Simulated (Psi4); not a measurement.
# CHClI (SMILES Cl[CH]I): UMP2/def2-SVPD (density fitting, core potential, density fitting for correlation, sweep point 2)

Aim: the energy change on altering one bond length of CHClI at UMP2/def2-SVPD (density fitting, core potential, density fitting for correlation, sweep point 2), from 2 runs. 

The results are computed with Psi4 1.11.

## (1) The system as given

CHClI has 4 atoms, charge 0, and is taken as a doublet. As SMILES, `Cl[CH]I`. The shape is that of a PBE0-D4/def2-TZVP optimisation.

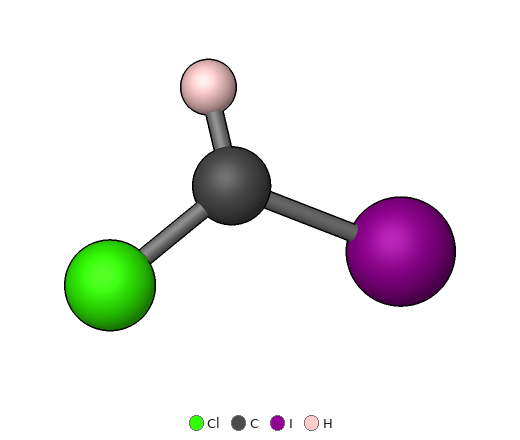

Viewed from a chosen angle; chlorine green, carbon dark grey, iodine purple, hydrogen pink.

## (2) A single-point energy at UMP2/def2-SVPD (density fitting, core potential, density fitting for correlation, sweep point 2)

calc.dat reads:

```
memory 1600 mb

molecule {
  0 2
  Cl    -1.529900     0.107400    -0.630600
  C      0.011600     0.214700     0.044300
  I      0.942400    -1.424700     0.835400
  H      0.631300     1.042400    -0.269500
  symmetry c1
}

set globals {
  basis def2-SVPD
  reference uhf
  puream true
  scf_type df
  num_frozen_docc 10
  maxiter 150
}

E, wfn = energy("mp2", return_wfn=True)
print_variables()
```

Command:

```sh
$ psi4 -n 1 calc.dat calc.out
```

calc.out, shortened:

```text
[...]
    !!!  WARNING: ECP capability is in beta. Please check occupations closely.  !!!
[...]
  Running in c1 symmetry.
[...]
  Nuclear repulsion =  151.461233848312105
[...]
  Multiplicity = 2
[...]
  Nalpha       = 25
  Nbeta        = 24
[...]
    Number of basis functions: 90
[...]
   @DF-UHF iter   1:  -794.07400105919669   -2.28276e+00   7.51406e-03 DIIS/ADIIS
[...]
   @DF-UHF iter  17:  -794.37404904131984   -2.04636e-12   4.63214e-09 DIIS
[...]
   @S^2 Observed:                7.766262914E-01
[...]
    Orbital Energies [Eh]
    ---------------------
    Alpha Occupied:
       1A   -104.836242     2A    -11.353089     3A    -10.595962
       4A     -8.070191     5A     -8.069194     6A     -8.067408
       7A     -7.758549     8A     -5.614732     9A     -5.603415
      10A     -5.602473    11A     -2.311540    12A     -2.305764
      13A     -2.304871    14A     -2.292302    15A     -2.292294
      16A     -1.189857    17A     -0.977924    18A     -0.833728
      19A     -0.643936    20A     -0.581727    21A     -0.568349
      22A     -0.457657    23A     -0.433511    24A     -0.386768
      25A     -0.344561
    Alpha Virtual:
[...]
  @DF-UHF Final Energy:  -794.37404904131984
   => Energetics <=
    Nuclear Repulsion Energy =            151.4612338483121050
    One-Electron Energy =               -1505.3158606959414101
    Two-Electron Energy =                 559.4805778063094976
    Total Energy =                       -794.3740490413198359
  UHF NO Occupations:
  HONO-2 :   23  A 1.9971595
  HONO-1 :   24  A 1.9933980
[...]
 Multipole Moments:
 ------------------------------------------------------------------------------------
     Multipole            Electronic (a.u.)      Nuclear  (a.u.)        Total (a.u.)
 ------------------------------------------------------------------------------------
 L = 1.  Multiply by 2.5417464519 to convert [e a0] to [Debye]
 Dipole X            :         39.0145334          -38.7093532            0.3051802
 Dipole Y            :        -32.1483127           32.3691052            0.2207925
 Dipole Z            :         25.3598680          -25.3938053           -0.0339373
 Magnitude           :                                                    0.3782010
[...]
```

Run time: 2.3 s. Hardware: 1 thread of AMD EPYC 9R45 (Zen 5), shared host; peak memory 0.22 GiB.

## (3) The distorted shape

calc.inp reads:

```
memory 1600 mb

molecule molecule1 {
  0 2
  Cl    -1.838178     0.085942    -0.765570
  C      0.011600     0.214700     0.044300
  I      0.942400    -1.424700     0.835400
  H      0.631300     1.042400    -0.269500
  symmetry c1
}

set basis def2-SVPD
set reference uhf
set puream true
set scf_type df
set num_frozen_docc 10
set maxiter 150

result, w = energy('mp2', return_wfn=True)
```

Command:

```sh
$ psi4 -n 1 calc.inp calc.out
```

calc.out, shortened:

```text
[...]
    !!!  WARNING: ECP capability is in beta. Please check occupations closely.  !!!
[...]
  Running in c1 symmetry.
[...]
  Nuclear repulsion =  140.057097424573698
[...]
  Multiplicity = 2
[...]
  Nalpha       = 25
  Nbeta        = 24
[...]
    Number of basis functions: 90
[...]
   @DF-UHF iter   1:  -794.09197129965423   -2.81198e+00   6.97133e-03 ADIIS/DIIS
[...]
   @DF-UHF iter  20:  -794.34585355676222   -5.91172e-12   6.69229e-09 DIIS
[...]
   @S^2 Observed:                8.062504254E-01
[...]
    Orbital Energies [Eh]
    ---------------------
    Alpha Occupied:
       1A   -104.824861     2A    -11.387075     3A    -10.580148
       4A     -8.053169     5A     -8.052048     6A     -8.051093
       7A     -7.772855     8A     -5.629371     9A     -5.617451
      10A     -5.616558    11A     -2.326149    12A     -2.320134
      13A     -2.319345    14A     -2.306102    15A     -2.306096
      16A     -1.100571    17A     -0.998298    18A     -0.844820
      19A     -0.608993    20A     -0.539974    21A     -0.526683
      22A     -0.459648    23A     -0.448506    24A     -0.394135
      25A     -0.365577
    Alpha Virtual:
[...]
  @DF-UHF Final Energy:  -794.34585355676222
   => Energetics <=
    Nuclear Repulsion Energy =            140.0570974245736977
    One-Electron Energy =               -1482.5356090482880518
    Two-Electron Energy =                 548.1326580669522173
    Total Energy =                       -794.3458535567622221
  UHF NO Occupations:
  HONO-2 :   23  A 1.9944410
  HONO-1 :   24  A 1.9819294
[...]
 Multipole Moments:
 ------------------------------------------------------------------------------------
     Multipole            Electronic (a.u.)      Nuclear  (a.u.)        Total (a.u.)
 ------------------------------------------------------------------------------------
 L = 1.  Multiply by 2.5417464519 to convert [e a0] to [Debye]
 Dipole X            :         43.6581701          -42.9049965            0.7531736
 Dipole Y            :        -31.9920715           32.0770632            0.0849917
 Dipole Z            :         27.4279931          -27.2307381            0.1972550
 Magnitude           :                                                    0.7832008
[...]
```

Wall time 2.4 s (1 thread of AMD EPYC 9R45 (Zen 5), shared host); peak memory 0.22 GiB.

## (4) Summary of results

Level: UMP2/def2-SVPD (density fitting, core potential, density fitting for correlation, sweep point 2), 10 core orbitals frozen.

| quantity | value |
| --- | --- |
| first shape: total energy | -794.76634 Eh |
| first shape: HOMO energy (Hartree–Fock orbitals) (highest over α and β) | -9.38 eV |
| first shape: LUMO energy (Hartree–Fock orbitals) (lowest over α and β) | 1.29 eV |
| first shape: correlation energy (10 core orbitals frozen) | -392.3 mEh |
| first shape: ⟨S²⟩ | 0.777 |
| distorted shape: total energy | -794.73749 Eh |
| distorted shape: HOMO energy (Hartree–Fock orbitals) (highest over α and β) | -9.95 eV |
| distorted shape: LUMO energy (Hartree–Fock orbitals) (lowest over α and β) | 0.61 eV |
| distorted shape: correlation energy (10 core orbitals frozen) | -391.6 mEh |
| distorted shape: ⟨S²⟩ | 0.806 |
| energy change with the Cl1–C2 bond stretched from 1.686 to 2.023 Å | 0.785 eV |

**Reading.** With the Cl1–C2 bond stretched from 1.686 to 2.023 Å the energy rises by 0.79 eV (75.8 kJ/mol). The first shape isn't relaxed at this level, so the change isn't measured from a minimum.
